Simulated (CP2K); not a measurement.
# NEXAFS of pyrimidine from linear-response TDDFT

Wanted: line positions and strengths at the C K edge of pyrimidine.

Main program and level: CP2K 2026.2; linear-response TDDFT with core-valence separation, all-electron GAPW.

## Step 1: Set-up

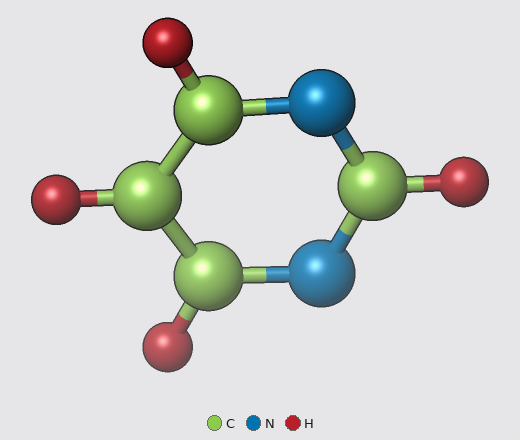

The starting structure, seen tilted (carbon green, nitrogen blue, hydrogen red).

Bond lengths: C1–C2 1.376 Å, C2–N3 1.346 Å, N3–C4 1.342 Å, C4–N5 1.342 Å, C1–C6 1.376 Å, N5–C6 1.346 Å, C1–H7 1.081 Å, C2–H8 1.086 Å, C4–H9 1.084 Å, C6–H10 1.086 Å. Angles: C1–C2–N3 123.5°, C1–C2–H8 121.2°, N3–C2–H8 115.3°, C2–C1–C6 115.6°, C2–C1–H7 122.2°, C6–C1–H7 122.2°, C2–N3–C4 115.6°, N3–C4–N5 126.1°, N3–C4–H9 117.0°, N5–C4–H9 117.0°, C4–N5–C6 115.6°, C1–C6–N5 123.5°, C1–C6–H10 121.2°, N5–C6–H10 115.3°.

## Step 2: Relaxing the start structure

The start structure is a rough guess, built from the bonding pattern.

run.inp

```
&GLOBAL
  PROJECT mol
  RUN_TYPE GEO_OPT
  PRINT_LEVEL LOW
  PREFERRED_DIAG_LIBRARY SCALAPACK
&END GLOBAL
&MOTION
  &GEO_OPT
    OPTIMIZER BFGS
    MAX_ITER 60
    MAX_FORCE 6.0E-4
    MAX_DR 6.0E-3
    RMS_DR 3.0E-3
  &END GEO_OPT
&END MOTION
&FORCE_EVAL
  &DFT
    BASIS_SET_FILE_NAME BASIS_MOLOPT_UZH
    POTENTIAL_FILE_NAME POTENTIAL_UZH
    CHARGE 0
    &MGRID
      CUTOFF 320
      REL_CUTOFF 40
    &END MGRID
    &SCF
      EPS_SCF 1.0E-6
      MAX_SCF 60
    &END SCF
    &XC
      &XC_FUNCTIONAL PBE
      &END XC_FUNCTIONAL
    &END XC
  &END DFT
  &SUBSYS
    &CELL
      ABC 12 12 12
      PERIODIC XYZ
    &END CELL
    &TOPOLOGY
      &CENTER_COORDINATES
      &END CENTER_COORDINATES
    &END TOPOLOGY
    &COORD
      C    -1.147100    0.071900    0.000900
      C    -0.488400   -1.136100   -0.005500
      N     0.852700   -1.252100   -0.006800
      C     1.535100   -0.096200   -0.001200
      N     1.002300    1.135900    0.005300
      C    -0.342700    1.188200    0.006200
      H    -2.225500    0.139500    0.001800
      H    -1.035400   -2.074300   -0.010000
      H     2.617300   -0.164000   -0.002100
      H    -0.768300    2.187400    0.011500
    &END COORD
    &KIND C
      BASIS_SET TZV2P-MOLOPT-PBE-GTH-q4
      POTENTIAL GTH-PBE-q4
    &END KIND
    &KIND N
      BASIS_SET TZV2P-MOLOPT-PBE-GTH-q5
      POTENTIAL GTH-PBE-q5
    &END KIND
    &KIND H
      BASIS_SET TZV2P-MOLOPT-PBE-GTH-q1
      POTENTIAL GTH-PBE-q1
    &END KIND
  &END SUBSYS
&END FORCE_EVAL
```

On the command line:

```console
$ OMP_NUM_THREADS=4 cp2k.psmp -i run.inp -o run.out
```

Numbers of over 12 decimals in the logs are rounded to 6 here.

The log of the run:

```text
 [... set-up and first SCF ...]
    16 DIIS/Diag.  0.54E-06    0.6     0.00000081       -44.9942695388 -1.97E-11
  *** SCF run converged in    16 steps ***
  Electronic density on regular grids:        -30.0000000000        0.0000000000
  Core density on regular grids:               29.9999999980       -0.0000000020
  Total charge density on r-space grids:       -0.0000000020
  Total charge density g-space grids:          -0.0000000020
  Overlap energy of the core charge distribution:               2.47709e-06
[...]
Total charge density on r-space grids:       -0.0000000018
  Total charge density g-space grids:          -0.0000000018
  Overlap energy of the core charge distribution:               1.94988e-06
  Self energy of the core charge distribution:               -108.647102
  Core Hamiltonian energy:                                     33.138715
  Hartree energy:                                              43.901353
  Exchange-correlation energy:                                -13.388722
  Total energy:                                               -44.995754
 ENERGY| Total FORCE_EVAL ( QS ) energy [hartree]            -44.995754
```

Run time: 2 min. Hardware: 4 threads of Arm Neoverse V2, shared host; peak memory 1.1 GiB; 5.2 min of CPU time.

The optimisation converged. Bond lengths (Å): C1–C2 1.395, C1–C6 1.395, C2–N3 1.344, N3–C4 1.344, C4–N5 1.344, N5–C6 1.345, C–H 1.089 to 1.093.

## Step 3: C K edge, PBEh(45%), aug-cc-pVDZ

One atom of each bonding pattern is excited: C1 (bonded to 2 C and H), C2 (bonded to C, N and H), counted 2 times and C4 (bonded to 2 N and H).

run.inp

```
&GLOBAL
  PROJECT mol
  RUN_TYPE ENERGY
  PRINT_LEVEL LOW
  PREFERRED_DIAG_LIBRARY SCALAPACK
&END GLOBAL
&FORCE_EVAL
  &DFT
    BASIS_SET_FILE_NAME EMSL_BASIS_SETS
    POTENTIAL_FILE_NAME POTENTIAL
    AUTO_BASIS RI_XAS MEDIUM
    CHARGE 0
    &MGRID
      CUTOFF 300
      REL_CUTOFF 50
      NGRIDS 5
    &END MGRID
    &QS
      METHOD GAPW
    &END QS
    &POISSON
      PERIODIC NONE
      PSOLVER WAVELET
    &END POISSON
    &SCF
      SCF_GUESS ATOMIC
      EPS_SCF 1.0E-07
      MAX_SCF 60
    &END SCF
    &XC
      &XC_FUNCTIONAL
        &HYB_GGA_XC_PBEH
          _BETA 0.45
        &END HYB_GGA_XC_PBEH
      &END XC_FUNCTIONAL
      &HF
        FRACTION 0.45
        &MEMORY
          MAX_MEMORY 6000
        &END MEMORY
      &END HF
    &END XC
    &XAS_TDP
      &DONOR_STATES
        DEFINE_EXCITED BY_INDEX
        ATOM_LIST 1 2 4
        STATE_TYPES 1s 1s 1s
        N_SEARCH 6
        LOCALIZE
      &END DONOR_STATES
      TAMM_DANCOFF T
      N_EXCITED 30
      GRID C 150 200
      &KERNEL
        RI_REGION 3
        &XC_FUNCTIONAL
          &HYB_GGA_XC_PBEH
            _BETA 0.45
          &END HYB_GGA_XC_PBEH
        &END XC_FUNCTIONAL
        &EXACT_EXCHANGE
          FRACTION 0.45
        &END EXACT_EXCHANGE
      &END KERNEL
    &END XAS_TDP
    &LOCALIZE
    &END LOCALIZE
  &END DFT
  &SUBSYS
    &CELL
      ABC 13 13 13
      PERIODIC NONE
    &END CELL
    &TOPOLOGY
      &CENTER_COORDINATES
      &END CENTER_COORDINATES
    &END TOPOLOGY
    &COORD
      C    -1.139485    0.081126    0.000788
      C    -0.494744   -1.155341   -0.039806
      N     0.844312   -1.267182   -0.042642
      C     1.523458   -0.108316   -0.001551
      N     1.016705    1.135180    0.043354
      C    -0.325568    1.213509    0.041990
      H    -2.225747    0.158982    0.000015
      H    -1.059858   -2.090239   -0.072004
      H     2.613680   -0.186573   -0.005260
      H    -0.752753    2.218854    0.075116
    &END COORD
    &KIND C
      BASIS_SET aug-cc-pVDZ
      POTENTIAL ALL
    &END KIND
    &KIND N
      BASIS_SET aug-cc-pVDZ
      POTENTIAL ALL
    &END KIND
    &KIND H
      BASIS_SET aug-cc-pVDZ
      POTENTIAL ALL
    &END KIND
  &END SUBSYS
&END FORCE_EVAL
```

The log of the run:

```text
[banner, memory and clock lines left out]
 [... set-up lines ...]
 [... banner ...]
 TOTAL NUMBERS AND MAXIMUM NUMBERS
  Total number of            - Atomic kinds:                                   3
                             - Atoms:                                         10
                             - Shell sets:                                    68
                             - Shells:                                        74
                             - Primitive Cartesian functions:                130
                             - Cartesian basis functions:                    186
                             - Spherical basis functions:                    174
  Maximum angular momentum of the orbital basis functions:                     2
 SCF PARAMETERS         Density guess:                                    ATOMIC
                        max_scf:                                              60
                        max_scf_history:                                       0
                        max_diis:                                              4
                        eps_scf:                                        1.00E-07
                        eps_scf_history:                                0.00E+00
                        eps_diis:                                       1.00E-01
                        eps_eigval:                                     1.00E-05
                        level_shift [a.u.]:                             0.000000
                        Mixing method:                           DIRECT_P_MIXING
                        No outer SCF
 Extrapolation method: initial_guess
 Number of electrons:                                                         42
 Number of occupied orbitals:                                                 21
 Number of molecular orbitals:                                                21
 Number of orbital functions:                                                174
 Number of independent orbital functions:                                    174
 SCF WAVEFUNCTION OPTIMIZATION
  Step     Update method      Time    Convergence         Total energy    Change
     1 P_Mix/Diag. 0.40E+00    6.2     0.98096882      -265.8864756485 -2.66E+02
     2 P_Mix/Diag. 0.40E+00    1.5     0.58688817      -264.9409406283  9.46E-01
     3 P_Mix/Diag. 0.40E+00    1.5     0.35494850      -264.5089428164  4.32E-01
     4 P_Mix/Diag. 0.40E+00    1.5     0.21387596      -264.3008694643  2.08E-01
     5 P_Mix/Diag. 0.40E+00    1.5     0.12850333      -264.1950233754  1.06E-01
     6 P_Mix/Diag. 0.40E+00    1.5     0.07689931      -264.1385701280  5.65E-02
     7 DIIS/Diag.  0.27E-02    1.5     0.06835516      -264.1073253782  3.12E-02
     8 DIIS/Diag.  0.28E-03    1.6     0.00037285      -264.0644118392  4.29E-02
     9 DIIS/Diag.  0.11E-03    1.5     0.00047994      -264.0644121066 -2.67E-07
    10 DIIS/Diag.  0.96E-04    1.5     0.00038648      -264.0644121474 -4.08E-08
    11 DIIS/Diag.  0.13E-04    1.5     0.00004653      -264.0644121828 -3.54E-08
    12 DIIS/Diag.  0.53E-05    1.5     0.00000489      -264.0644121837 -8.25E-10
    13 DIIS/Diag.  0.27E-05    1.5     0.00000449      -264.0644121837 -7.66E-11
    14 DIIS/Diag.  0.11E-05    1.5     0.00000104      -264.0644121837 -1.10E-11
    15 DIIS/Diag.  0.80E-06    1.5     0.00000049      -264.0644121837 -9.66E-13
    16 DIIS/Diag.  0.23E-06    1.5     0.00000016      -264.0644121837 -2.27E-13
    17 DIIS/Diag.  0.62E-07    1.5     0.00000004      -264.0644121837 -1.14E-13
  *** SCF run converged in    17 steps ***
  Electronic density on regular grids:        -30.8103956657       11.1896043343
  Core density on regular grids:               42.0000000000       -0.0000000000
  Hard and soft densities (Lebedev):         -213.3929915684     -202.2033869196
  Total Rho_soft + Rho1_hard - Rho1_soft      -42.0000003145
  Total charge density (r-space):              -0.0000003145
  Total Rho_soft + Rho0_soft (g-space):        -0.0000003707
  Overlap energy of the core charge distribution:               7.20023e-06
  Self energy of the core charge distribution:               -217.692036
  Core Hamiltonian energy:                                    -42.393207
  Hartree energy:                                              82.974388
  Exchange-correlation energy:                                 -8.214873
  Hartree-Fock Exchange energy:                               -15.888480
  GAPW| Exc from hard and soft atomic rho1:                   -12.558576
  GAPW| local Eh = 1 center integrals:                        -50.291635
  Total energy:                                              -264.064412
  !===========================================================================!
  !                              XAS TDP                                      !
  !    Starting TDDFPT driven X-rays absorption spectroscopy calculations     !
  !===========================================================================!
  # Create and initialize the XAS_TDP environment
 LOCALIZE| The spread relative to a set of orbitals is computed
 LOCALIZE| Orbitals to be localized: Those with index between          1 and        6
 LOCALIZE| Spread defined by the Berry phase operator
 LOCALIZE| Optimal unitary transformation generated by Jacobi algorithm
  XAS_TDP| Reference calculation: Restricted Closed-Shell Kohn-Sham
  XAS_TDP| Tamm-Dancoff Approximation (TDA): On
  XAS_TDP| Transition Dipole Representation: VELOCITY
  XAS_TDP| EPS_PGF_XAS: 1.0E-05 (= EPS_PGF_ORB)
  XAS_TDP| EPS_FILTER: 1.0E-10
  XAS_TDP| Radial Grid(s) Info: Kind,  na,  nr
                                   C, 150, 200
  XAS_TDP| RI Region's Radius:  3.00 Ang
  XAS_TDP| XC Kernel Functional(s) used for the kernel:
 [... set-up lines ...]
  XAS_TDP| Exact Exchange Kernel: Yes
  EXACT_EXCHANGE| Scale: 0.450
  EXACT_EXCHANGE| Potential : Coulomb
  EXACT_EXCHANGE| EPS_SCREENING: 1.0E-08
  XAS_TDP| Overlap matrix occupation:  1.00
  # Localizing core orbitals for better identification
    Spread Functional     sum_in -w_i ln(|z_in|^2)    sum_in w_i(1-|z_in|^2)
                          sum_in w_i(1-|z_in|^2)/n
    Initial Spread (Berry) :                 0.6757838364        0.6747523130
                                             0.1124587188
    Localization by iterative Jacobi rotation
    Localization  for spin   1 converged in      2 iterations
    Spread Functional     sum_in -w_i ln(|z_in|^2)    sum_in w_i(1-|z_in|^2)
                          sum_in w_i(1-|z_in|^2)/n
    Total Spread (Berry) :                   0.5354857942        0.5349540729
                                             0.0891590121
  # Diagonalize localized MOs wrt the KS matrix in the subspace of each excited
    atom for better donor state identification.
  # Assign the relevant subset of the    6  lowest energy MOs to excited atoms
                    Associated    Associated        Distance to   MO spread (Ang^2)
  Spin  MO index    atom index     atom kind    MO center (Ang)   -w_i ln(|z_ij|^2)
     1         3             4             C          6.611E-05           2.756E-02
     1         5             2             C          6.115E-05           2.756E-02
     1         6             1             C          1.468E-05           2.757E-02
  # Integrating the xc kernel on the atomic grids ...
      Excited atom, natoms in RI_REGION:
                 1                    9
                 2                    8
                 4                    7
  # Computing the RI 3-center Coulomb integrals ...
  # Computing the RI 3-center Exchange integrals for batch    1(/   2) of 2 atoms of kind: C
  # Start of calculations for donor state of type 1s for atom   2 of kind C
    The following localized MO(s) have been associated with the donor state(s)
    based on the overlap with the components of a minimal STO basis:
                                             Spin   MO index     overlap(sum)
                                                1          5          0.98739
    The next best overlap for spin 1 is 0.00000 for MO with index    1
    Mulliken population analysis retricted to the associated MO(s) yields:
                                                  Spin  MO index     charge
                                                     1         5      0.987
    Calculations done:
    First singlet XAS excitation energy (eV):                281.505429
  # Start of calculations for donor state of type 1s for atom   4 of kind C
    The following localized MO(s) have been associated with the donor state(s)
    based on the overlap with the components of a minimal STO basis:
                                             Spin   MO index     overlap(sum)
                                                1          3          1.00060
    The next best overlap for spin 1 is 0.00000 for MO with index    1
    Mulliken population analysis retricted to the associated MO(s) yields:
                                                  Spin  MO index     charge
                                                     1         3      1.001
    Calculations done:
    First singlet XAS excitation energy (eV):                281.985155
  # Computing the RI 3-center Exchange integrals for batch    2(/   2) of 1 atoms of kind: C
  # Start of calculations for donor state of type 1s for atom   1 of kind C
    The following localized MO(s) have been associated with the donor state(s)
    based on the overlap with the components of a minimal STO basis:
                                             Spin   MO index     overlap(sum)
                                                1          6          0.98397
    The next best overlap for spin 1 is 0.00000 for MO with index    1
    Mulliken population analysis retricted to the associated MO(s) yields:
                                                  Spin  MO index     charge
                                                     1         6      0.983
    Calculations done:
    First singlet XAS excitation energy (eV):                281.461835
  !===========================================================================!
  !     End of TDDFPT driven X-rays absorption spectroscopy calculations      !
  !===========================================================================!
 ENERGY| Total FORCE_EVAL ( QS ) energy [hartree]           -264.064412
```

Elapsed: 40 s, on 4 threads; peak memory 2 GiB; 1.9 min of CPU time.

174 basis functions. The leading line of an atom is its first one with 35 % of the strongest within 2.5 eV of its lowest line over the strength cut. The first lines with a strength over 0.0015, states within 0.01 eV together:

```tsv
atom	energy (eV)	states	strength, one atom
C1 (bonded to 2 C and H)	281.46	1	0.0498
	284.45	1	0.0124
	285.85	1	0.0040
	286.09	1	0.0058
	287.26	1	0.0066
	287.92	1	0.0086
	288.30	1	0.0023
C2 (bonded to C, N and H), 2 alike	281.50	1	0.0589
	285.61	1	0.0121
	286.71	1	0.0033
	287.27	1	0.0021
	287.45	1	0.0028
	288.17	1	0.0070
	288.41	1	0.0076
C4 (bonded to 2 N and H)	281.99	1	0.0618
	286.28	1	0.0118
	286.98	1	0.0040
	287.68	1	0.0021
	288.17	1	0.0020
	288.83	1	0.0025
	288.88	1	0.0078
```

On this uncorrected scale the thresholds (GW2X ionisation energy less its shift, from the run below) lie at C1 286.7, C2 287.7 and C4 288.1 eV; lines above them are discretised continuum.

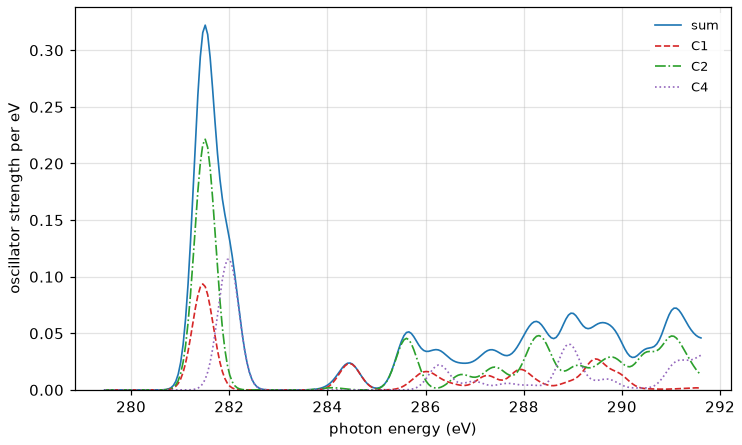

The C K spectrum of all atoms, Gaussian full width 0.5 eV.

(Continued in part 2 of 2.)

[Banner, clock and machine lines of the logs are left out without a mark of their own.]

[Logs are printed without paths, hosts, clocks, repeated set-up lines and the standing remarks that a program may print on its own settings, such as how far it seeks lower states.]

[Hosts, paths, dates, database ids (printed as entryN), source tags and the programs' standing remarks are cut or masked in the printed files.]
